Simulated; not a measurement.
# (BaO)1(KF)2 [001] superlattice, started as rocksalt type: phonon inputs changed

Which inputs matter for the phonons of (BaO)1(KF)2 [001] superlattice, started as rocksalt type, and which break the run?

Main program and level: unnamed code; DFT LDA, scalar-relativistic, plane waves, PAW.

The structure was built from a prototype and need not be the compound's stable phase.

## Step 1: Starting point

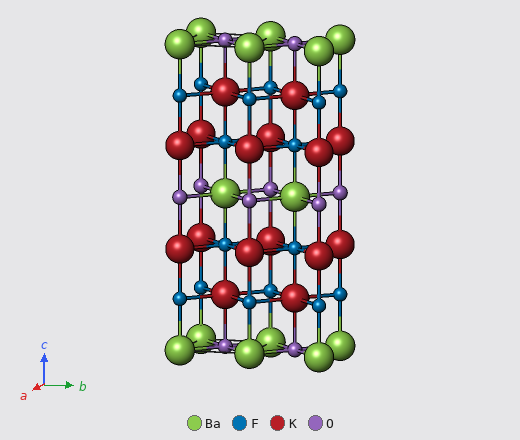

The cell as given, slightly off an axis (barium green, fluorine blue, potassium red, oxygen purple). 1×2×1 cells are drawn. This picture shows the conventional cell, with its axes. Some periodic images of atoms are drawn too.

## Step 2: Linear response at the zone centre

The cell comes from relaxations at this level that are not shown. The zone centre is the only wavevector solved here; it holds the modes that light can see, as far as symmetry allows. The response to a homogeneous field gives the Born charges and the dielectric tensor, and its change with displacement the Raman tensors.

File input.yaml:

```yaml
crystal:
  lattice:
    - [2.6362841363, 2.6362841363, 0.0]
    - [-2.6362841363, 2.6362841363, 0.0]
    - [2.6362841363, 0.0, 7.9520778855]
  atoms:
    - { symbol: Ba, position: [0.0, 0.0, 0.0] }
    - { symbol: F, position: [0.832047166, 0.167952834, 0.3359056679] }
    - { symbol: F, position: [0.167952834, 0.832047166, 0.6640943321] }
    - { symbol: K, position: [0.3309566735, 0.6690433265, 0.338086653] }
    - { symbol: K, position: [0.6690433265, 0.3309566735, 0.661913347] }
    - { symbol: O, position: [0.5, 0.5, 0.0] }
kpoints:
  mp_grid: { grid: [8, 8, 8] }
hamiltonian:
  xc: lda
scf:
  occupations: { method: fixed }
output:
  eigenvalues: true
phonons:
  method: dfpt
  dielectric: true
  rigid_motions: translations
  raman: true
```

The run is started by

```
dft run input.yaml --threads 8 --pin off --max-ram 14336MiB --backend cpu --events-out ev --progress --plain --runs-dir out
```

Numbers of over 12 decimals in the logs are rounded to 6 here.

The log of the run:

```text
Warning: crystal.symmetry: narrowed to the stabiliser of the run's FFT grids — unitary ops 16 → 4. A phonons.method: dfpt run fills in the rows of the dynamical matrix that it does not solve by its symmetry operations, which is exact only for operations that map its FFT grids onto themselves: filled in by any other, the frequencies could depend on the order in which like atoms are typed, or, by more than the grids' own error, on where the crystal sits among the grids' points. Excluded: 12 operations. The run can therefore solve more perturbations, solve them on more k-points, or both, and cost more. [rest of the remark cut]
Engine: dft, x86_64-unknown-linux-gnu
Pseudopotentials: kind: paw
Pseudopotential: Ba, paw, valence charge 10, recommended cutoff 420 eV (normal), Ba.paw
Pseudopotential: F, paw, valence charge 7, recommended cutoff 420 eV (normal), F.paw
Pseudopotential: K, paw, valence charge 9, recommended cutoff 420 eV (normal), K.paw
Pseudopotential: O, paw, valence charge 6, recommended cutoff 420 eV (normal), O.paw
Functional definition: SPW92
  exchange = slater_x
  correlation = pw_c
Crystal: 6 atoms, lattice volume = 110.534 Å³
Basis set: ecut = 420 eV, 2159 PW (Γ), exchange–correlation on 50×50×120 points (8 copies of the dense FFT grid, shifted against one another)
Bands: 30, of which v1, the nominal top of the filled ones, is band 24 counted from 1 (23 counted from 0)
Symmetry: 16 space group operations
k-points: 260 of 512 (irreducible under 1 space group operation, time reversal used)
Non-local potential: Ba, projectors of the file, l = 0: 3, l = 1: 2, l = 2: 2, l = 3: 2
Non-local potential: F, projectors of the file, l = 0: 2, l = 1: 2, l = 2: 1
Non-local potential: K, projectors of the file, l = 0: 3, l = 1: 2, l = 2: 2
Non-local potential: O, projectors of the file, l = 0: 2, l = 1: 2, l = 2: 1
PAW form: soft (Blöchl's): semilocal exchange-correlation on the pseudo side does not see the compensation charge
PAW frozen core: Ba, regenerated for the run's functional, and the local potential with it (the file was generated under x = pbe(κ = 0.804, μ = 0.219515), c = pbe(β = 0.066725))
PAW frozen core: F, regenerated for the run's functional, and the local potential with it (the file was generated under x = pbe(κ = 0.804, μ = 0.219515), c = pbe(β = 0.066725))
PAW frozen core: K, regenerated for the run's functional, and the local potential with it (the file was generated under x = pbe(κ = 0.804, μ = 0.219515), c = pbe(β = 0.066725))
PAW frozen core: O, regenerated for the run's functional, and the local potential with it (the file was generated under x = pbe(κ = 0.804, μ = 0.219515), c = pbe(β = 0.066725))
PAW one-centre angular grid: Ba, 194 points (default); XC on 64 Gauss nodes
PAW one-centre angular grid: F, 110 points (default); XC on 64 Gauss nodes
PAW one-centre angular grid: K, 110 points (default); XC on 64 Gauss nodes
PAW one-centre angular grid: O, 110 points (default); XC on 64 Gauss nodes
Initial density: superposition of atomic densities (neutral atoms: chi_scale 0, normalization atom), corrected by the library's trained network
Initial wavefunctions: pseudopotential atomic-orbital guess
Functional: x = slater, c = lda
SCF iter   1: F=—  HF=-10923.051806 eV  |F-HF|=—  |Δ(HF+E_count)|=         —  Δρ=1.65e-2  dr2=2.56e-1  ethr=1.77e-3  ⟨swp⟩=4.9  Hψ=32527  notcnv=0  defer=930
preconditioner: auto → Resta (q_TF=auto, 2.374 Å⁻¹)  ε∞=3.5  [insulator: Δε(μ)=2.159 eV  Ē_g=14.497 eV  n_scr=22 (ndim 8)  ℏωp=22.9 eV  f_vac=0.056  ε∞_Penn≈3.5]
SCF iter   2: F=—  HF=-10922.993907 eV  |F-HF|=—  |Δ(HF+E_count)|=   5.79e-2  Δρ=7.24e-3  dr2=2.99e-2  ethr=5.32e-4  ⟨swp⟩=2.1  Hψ=15955  notcnv=0  defer=1015
SCF iter   3: F=—  HF=-10922.986793 eV  |F-HF|=—  |Δ(HF+E_count)|=   7.11e-3  Δρ=2.43e-3  dr2=4.45e-3  ethr=6.23e-5  ⟨swp⟩=2.1  Hψ=12911  notcnv=0  defer=1040
SCF iter   4: F=—  HF=-10922.985823 eV  |F-HF|=—  |Δ(HF+E_count)|=   9.70e-4  Δρ=1.33e-3  dr2=1.72e-3  ethr=9.26e-6  ⟨swp⟩=2.8  Hψ=13157  notcnv=0  defer=1040
SCF iter   5: F=—  HF=-10922.985428 eV  |F-HF|=—  |Δ(HF+E_count)|=   3.95e-4  Δρ=2.20e-4  dr2=5.73e-5  ethr=3.59e-6  ⟨swp⟩=2.0  Hψ=11483  notcnv=0  defer=1039
SCF iter   6: F=—  HF=-10922.985436 eV  |F-HF|=—  |Δ(HF+E_count)|=   7.93e-6  Δρ=4.34e-5  dr2=1.93e-6  ethr=1.19e-7  ⟨swp⟩=3.0  Hψ=13245  notcnv=0  defer=592
SCF iter   7: F=—  HF=-10922.985436 eV  |F-HF|=—  |Δ(HF+E_count)|=   1.79e-7  Δρ=6.53e-6  dr2=6.48e-8  ethr=4.03e-9  ⟨swp⟩=2.8  Hψ=12567  notcnv=0  defer=379
SCF iter   8: F=—  HF=-10922.985436 eV  |F-HF|=—  |Δ(HF+E_count)|=  1.46e-11  Δρ=1.60e-6  dr2=3.78e-9  ethr=1.35e-10  ⟨swp⟩=2.0  Hψ=12049  notcnv=0  defer=379
SCF iter   9: F=—  HF=-10922.985436 eV  |F-HF|=—  |Δ(HF+E_count)|=  5.46e-11  Δρ=3.38e-7  dr2=2.32e-10  ethr=7.87e-12  ⟨swp⟩=2.1  Hψ=11558  notcnv=0  defer=379
SCF iter  10: F=-10922.985436 eV  HF=-10922.985436 eV  |F-HF|=1.82e-12  |Δ(HF+E_count)|=  2.91e-11  Δρ=6.48e-8  dr2=5.18e-12  ethr=1.00e-12  ⟨swp⟩=12.9  Hψ=52737  notcnv=0
SCF 1 converged in 10 iterations: F = -10922.985436 eV  dr2 = 5.18e-12
  greatest PAW one-centre occupation: 0.985 electrons in one spin orbital (limit 2), on the K atom at site 4 (counted from 0), in its partial waves of l = 0
NSCF: frozen V_eff on 3 k-points
DFPT response loops at Γ: preconditioner auto → Resta (q_TF=auto, 2.374 Å⁻¹)  ε∞=5.1 (no band partly filled); β = 1.00, the filter's whole step (`scf.mixing.beta` (0.50) is not read by the response loops at its default; to damp them type it under 1.00, their step now; it binds the ground state too); Broyden in place of MSR1
── the response to a field inside a basis, on 8×8×8 k-points: an SCF that follows is theirs, and a resumed run solves both again ──
Bands: 25, of which v1, the nominal top of the filled ones, is band 24 counted from 1 (23 counted from 0)
k-points: 144 of 512 (irreducible under 4 space group operations)
Initial density: handed on by an earlier stage of this run
Initial wavefunctions: pseudopotential atomic-orbital guess (no wavefunctions were taken with the density)
Eigensolver: Dense (144 Hₖ)
SCF iter   1: F=—  HF=-10922.968716 eV  |F-HF|=—  |Δ(HF+E_count)|=         —  Δρ=5.34e-4  dr2=7.47e-5  ethr=1.00e-1
preconditioner: auto → Resta (q_TF=auto, 2.374 Å⁻¹)  ε∞=3.9  [insulator: Δε(μ)=2.500 eV  Ē_g=13.364 eV  n_scr=22 (ndim 8)  ℏωp=22.9 eV  f_vac=0.044  ε∞_Penn≈3.9]
SCF iter   2: F=—  HF=-10922.968689 eV  |F-HF|=—  |Δ(HF+E_count)|=   2.67e-5  Δρ=1.83e-4  dr2=2.53e-5  ethr=1.56e-7
SCF iter   3: F=—  HF=-10922.968684 eV  |F-HF|=—  |Δ(HF+E_count)|=   5.37e-6  Δρ=1.06e-4  dr2=3.49e-6  ethr=5.28e-8
[...]
E sigma→0 (E₀):  -10922.985436 eV
Fermi energy:    7.000611 eV
--- Per-component energies (eV) ---
  E_band       = -239.849265
  E_kinetic    = 1266.895861
  E_local      = -2690.039163  (includes V_loc(G=0)·N_el)
  E_nonlocal   = 292.612229
  E_hartree    = 962.434222
  E_xc         = -666.145760
  E_vxc        = -764.345652  (∫ρ·V_xc dr)
  E_paw        = -7064.733467  (= ΣΔE_a)
  E_vpaw       = -269.847454  (= ΣTr[D̂ρ^β])
  E_aug_tail   = 0.006481  (compensation charges beyond the density's cutoff)
  E_ewald      = -3025.136779
  E_core_change = 1.120940  (= ΣΔE_core)
  E_smearing   = -0.000000  (= −TS)
  E_closure    = 0.000000  (closes the sum)
  Σ components = -10922.985436   (vs F -10922.985436, Δ=0.00e0)
--- Band table (eV; the first three rows and the last of 260) ---
  k-point 0: bands = [... 20 lower, 2.7815, 5.8842, 6.5412, 6.5412, 9.3090, 9.4569, 11.1674, 12.2821, ... 2 higher]
  k-point 1: bands = [... 20 lower, 2.7609, 5.8802, 6.5411, 6.5411, 9.3965, 9.4457, 11.2253, 11.9790, ... 2 higher]
  k-point 2: bands = [... 20 lower, 2.7058, 5.8745, 6.5410, 6.5410, 9.4201, 9.6365, 11.3856, 11.5091, ... 2 higher]
  k-point 259: bands = [... 20 lower, 2.7574, 5.8572, 6.9977, 7.0006, 9.7376, 10.1478, 11.7287, 12.9607, ... 2 higher]
--- Phonons (Γ-DFPT): 12 representative perturbations + reference, on 260 of 512 k-points (Σ response iterations 41) ---
  ASR residual: 3.600e-5 → 0.000e0 eV/Å²; symmetrization residual: 9.217e-6 eV/Å²
  The last average, over the group as it would stand without the narrowing to the FFT grids, took up to 6.280e-6 eV/Å² of the zone centre's force constants
  ASR residual per site (eV/Å²): 3.60e-5 1.91e-5 1.91e-5 2.86e-5 2.86e-5 1.89e-5
  Γ frequencies (cm⁻¹): 0.00 0.00 0.00 73.60 73.60 81.32 81.32 155.82 165.14 165.14 182.87 183.29 183.29 183.55 187.82 187.82 239.63 266.69
  ε∞ (high-frequency dielectric tensor):
        2.939498     0.000000     0.000000
        0.000000     2.939498     0.000000
        0.000000     0.000000     2.527847
  ε⁰ (static dielectric tensor: ions relaxed, cell fixed):
       16.586039    -0.000000     0.000000
       -0.000000    16.586039     0.000000
        0.000000     0.000000     8.676947
  ε⁰ − ε∞ (ionic part):
       13.646542    -0.000000     0.000000
       -0.000000    13.646542     0.000000
        0.000000     0.000000     6.149100
  softest optical mode at Γ: 73.60 cm⁻¹; the repairs (sum rule, projections) moved no ω² at Γ by more than (2.27 cm⁻¹)²
  Born effective charges Z* (e; rows j = field, columns β = displacement):
    site 0:
         2.97000    0.00000    0.00000
        -0.00000    2.97000    0.00000
         0.00000    0.00000    1.89934
    site 1:
        -1.09838    0.00000    0.00000
        -0.00000   -1.09838    0.00000
        -0.00000    0.00000   -1.47687
    site 2:
        -1.09838    0.00000   -0.00000
         0.00000   -1.09838   -0.00000
         0.00000    0.00000   -1.47687
    site 3:
         1.13819    0.00000   -0.00000
        -0.00000    1.13819    0.00000
         0.00000    0.00000    1.27155
    site 4:
         1.13819   -0.00000    0.00000
        -0.00000    1.13819    0.00000
        -0.00000    0.00000    1.27155
    site 5:
        -3.04961   -0.00000    0.00000
         0.00000   -3.04961    0.00000
         0.00000    0.00000   -1.48869
  Z* charge neutrality: 4.271e-3 e pre-enforcement
  solved inside a basis spanned on kpoints, on 8×8×8 k-points: ε∞ is read to err by 8.2e-3, Z* by 1.2e-2 e (field_mesh: kpoints solves on kpoints); Z* is corrected for what the basis lacks
  Raman tensors (in the event stream and the table raman_tensors.tsv): an entry may err by 2.4e-2 Å², one of the second-order susceptibility by 2.5e-19 pm/V (basis, points and sum rule); their sum over the sites missed zero by 2.220e-16 Å² ahead of its enforcement
  optical modes at Γ without the LO–TO term, one row a degenerate level:
      ω (cm⁻¹)  modes    IR ((D/Å)²/amu)  static Raman (Å⁴/amu)  depolarisation
         73.60      2             0.1034                 0.0000               —
         81.32      2             0.0000                 0.0090           0.750
        155.82      1             0.0073                 0.0000               —
        165.14      2            35.6846                 0.0000               —
        182.87      1             0.0000                 1.5173           0.004
        183.29      2             2.9156                 0.0000               —
        183.55      1            10.3378                 0.0000               —
        187.82      2             0.0000                 0.1199           0.750
        239.63      1             0.6622                 0.0000               —
        266.69      1             0.0000                 0.9553           0.750
  optical modes at Γ + LO–TO along q̂ = [1.0000, 0.0000, 0.0000]:
      ω (cm⁻¹)  modes    IR ((D/Å)²/amu)  static Raman (Å⁴/amu)  depolarisation
         73.60      1             0.0517                 0.0000               —
         73.94      1             0.0011                 0.0000               —
         81.32      2             0.0000                 0.0090           0.750
        155.82      1             0.0073                 0.0000               —
        165.14      1            17.8423                 0.0000               —
        181.92      1             0.0037                 0.0000               —
        182.87      1             0.0000                 1.5173           0.004
        183.29      1             1.4578                 0.0000               —
        183.55      1            10.3378                 0.0000               —
        187.82      2             0.0000                 0.1199           0.750
        239.63      1             0.6622                 0.0000               —
        266.69      1             0.0000                 0.9553           0.750
        393.38      1            19.3470                 0.0000               —
  optical modes at Γ + LO–TO along q̂ = [0.0000, 1.0000, 0.0000]:
      ω (cm⁻¹)  modes    IR ((D/Å)²/amu)  static Raman (Å⁴/amu)  depolarisation
         73.60      1             0.0517                 0.0000               —
         73.94      1             0.0011                 0.0000               —
         81.32      2             0.0000                 0.0090           0.750
        155.82      1             0.0073                 0.0000               —
        165.14      1            17.8423                 0.0000               —
        181.92      1             0.0037                 0.0000               —
        182.87      1             0.0000                 1.5173           0.004
        183.29      1             1.4578                 0.0000               —
        183.55      1            10.3378                 0.0000               —
        187.82      2             0.0000                 0.1199           0.750
        239.63      1             0.6622                 0.0000               —
        266.69      1             0.0000                 0.9553           0.750
        393.38      1            19.3470                 0.0000               —
  optical modes at Γ + LO–TO along q̂ = [0.0000, 0.0000, 1.0000]:
      ω (cm⁻¹)  modes    IR ((D/Å)²/amu)  static Raman (Å⁴/amu)  depolarisation
         73.60      2             0.1034                 0.0000               —
         81.32      2             0.0000                 0.0090           0.750
        155.84      1             0.0001                 0.0000               —
        165.14      2            35.6846                 0.0000               —
        182.87      1             0.0000                 1.5173           0.004
        183.29      2             2.9156                 0.0000               —
        187.82      2             0.0000                 0.1199           0.750
        235.57      1             0.0859                 0.0000               —
        266.69      1             0.0000                 0.9553           0.750
        345.88      1            10.9213                 0.0000               —
[key lines of the parts left out:]
SCF converged after 10 iterations
Free energy (F): -10922.985436 eV
```

It took 3.5 min on 8 threads of AMD EPYC 9R45, shared host; peak memory 4.1 GiB; 26 min of CPU time.

This step gave:

```yaml
gap_on_the_k_mesh: 2.308 eV
volume_per_atom: 18.42 Å³
sum_rule_residual_before_enforcement: 3.60e-5 eV/Å²
miss_of_the_charge_sum_rule: 0.004271 e
estimated_error_of_the_dielectric_tensor: 0.008163
estimated_error_of_the_born_charges: 0.01186 e
point_group: 4/mmm
highest_optical_mode_at_the_zone_centre_no_lo_to_term: 266.7 cm⁻¹
lowest_optical_zone_centre_mode: 73.6 cm⁻¹
mean_high_frequency_dielectric_constant: 2.802
largest_born_charge_third_of_the_trace: 2.613 e
mean_static_dielectric_constant: 13.95
top_of_the_zone_centre_spectrum_with_the_field: 393.4 cm⁻¹
```

Without the LO-TO term. Patterns of degenerate modes are one choice out of their space. The modes at Γ (shares of kinetic energy by element, %):

```
mode  frequency (cm⁻¹)  symmetry  Ba %  F %  K %  O %
   1               0.0  acoustic    51   14   29    6
   2               0.0  acoustic    51   14   29    6
   3               0.0  acoustic    51   14   29    6
   4              73.6        Eu    41   19   38    2
   5              73.6        Eu    41   19   38    2
   6              81.3        Eg     0   33   67    0
   7              81.3        Eg     0   33   67    0
   8             155.8       A2u    42    9   48    1
   9             165.1        Eu     7    2    3   87
  10             165.1        Eu     7    2    3   87
  11             182.9       A1g     0    5   95    0
  12             183.3        Eu     0   65   31    4
  13             183.3        Eu     0   65   31    4
  14             183.6       A2u     6   28   14   52
  15             187.8        Eg     0   67   33    0
  16             187.8        Eg     0   67   33    0
  17             239.6       A2u     1   49    9   41
  18             266.7       A1g     0   95    5    0
```

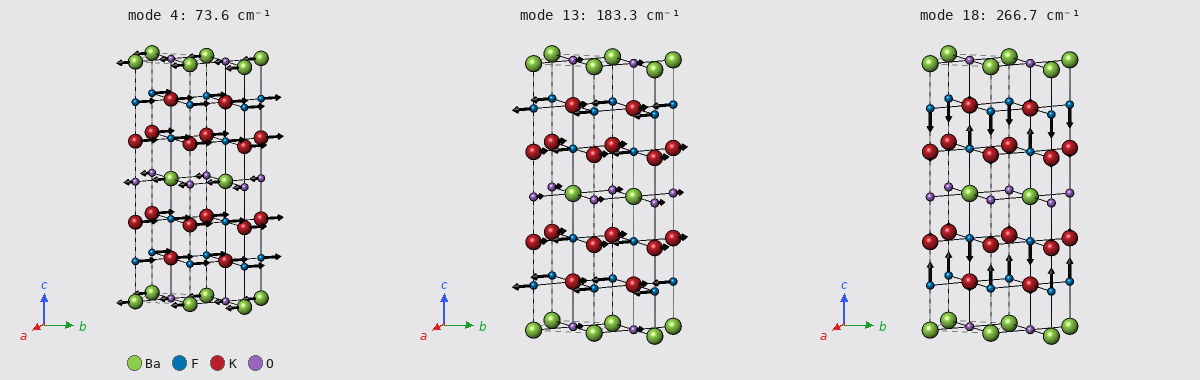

Displacement patterns of modes 4, 13 and 18 at Γ; arrows are exaggerated. 1×2×1 conventional cells are drawn. Some periodic images of atoms are drawn too.

Before it was imposed, the acoustic sum rule was missed by 3.6e-5 eV/Å² and the charge sum rule by 0.0043 e. Small misses are needed for a sound result but don't prove that mesh and cutoff are converged. The lowest optical mode is real, 73.6 cm⁻¹.

## Step 3: Test: Raman by displacements

The change under test: Raman by displacements. Against the base run the input also has a cap on SCF iterations.

input.yaml: that of step 2 with these lines changed.

```diff
@@ -18,2 +18,3 @@
   occupations: { method: fixed }
+  max_iter: 90
 output:
@@ -21,5 +22,6 @@
 phonons:
-  method: dfpt
+  method: fd
   dielectric: true
   rigid_motions: translations
+  supercell: [1, 1, 1]
   raman: true
```

The log of the run:

```text
Error: invalid value for `phonons.raman`: set with method: fd — Raman tensors are formed of the response to a field inside a basis, which finite displacements do not solve; remove raman or use method: dfpt
```

Run time: 0.02 s. Hardware: 8 threads; peak memory 0.042 GiB.

The input was rejected at the start.

The program's message: “Error: invalid value for `phonons.raman`: set with method: fd — Raman tensors are formed of the response to a field inside a basis, which finite displacements do not solve; remove raman or use method: …”

The fault put into the input: Raman tensors asked of finite displacements.

[end of part 1 of 2]

[Logs are printed without paths, hosts, clocks, repeated set-up lines and the standing remarks that a program may print on its own settings, such as how far it seeks lower states.]

[Hosts, paths, dates, database ids (printed as entryN), source tags and the programs' standing remarks are cut or masked in the printed files.]
